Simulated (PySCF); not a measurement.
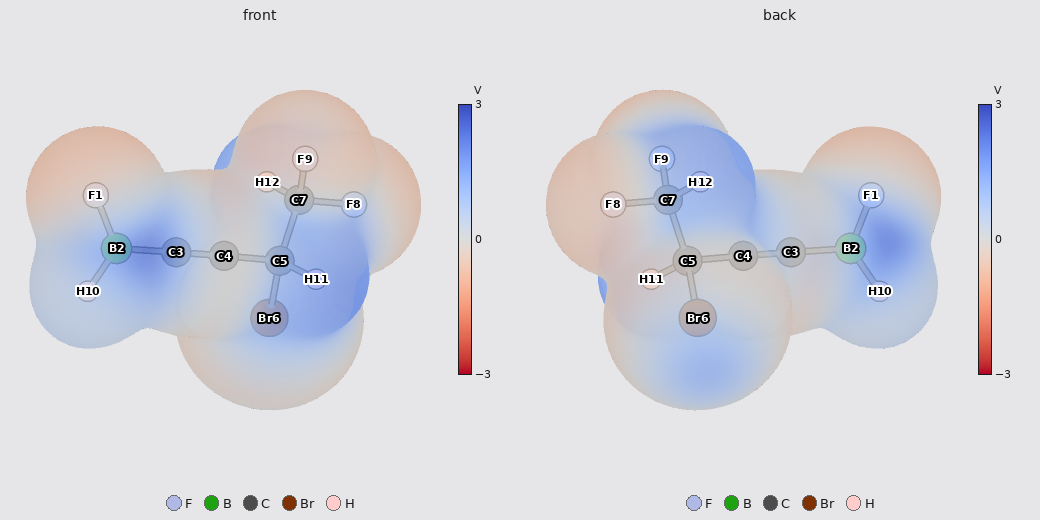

Figure. C4H3BBrF3. The electrostatic potential painted on the density surface at 0.002 e/bohr³, seen from the front and from behind; red is negative and blue positive.

Geometry: GFN2-xTB.

These are results of wB97X-D/def2-SVPD, SCF density, gas phase in PySCF 2.14.0, not measurements.

```xyz
12

F     3.0190   -1.7688   -1.2868
B     2.8517   -0.5210   -0.9227
C     1.5156   -0.0899   -0.3499
C     0.4588    0.2598    0.1175
C    -0.8089    0.7077    0.6278
Br   -1.3050    2.4266   -0.2110
C    -1.9249   -0.2955    0.3292
F    -3.0755    0.0880    0.9173
F    -1.6084   -1.4986    0.8581
H     3.7469    0.2233   -1.0624
H    -0.7608    0.8948    1.7050
H    -2.1073   -0.4271   -0.7481
```

Question: Describe the electrostatic potential map.

Answer: The most negative region (about −0.6 V) lies over F1, the most positive (about +2.0 V) over B2. Br6 shows a σ-hole: about +1.2 V at the tip opposite its bond, against about −0.2 V on its flanks.

Question: What dipole moment does the calculation give?

Answer: Its dipole moment is 1.11 D.

Time and hardware: the TDDFT wB97X-D/def2-SVPD run behind this (12 atoms in its input) took 44 s on one thread of Intel Xeon 6975P-C, with a peak memory of 0.99 GiB. The host was shared with other jobs.
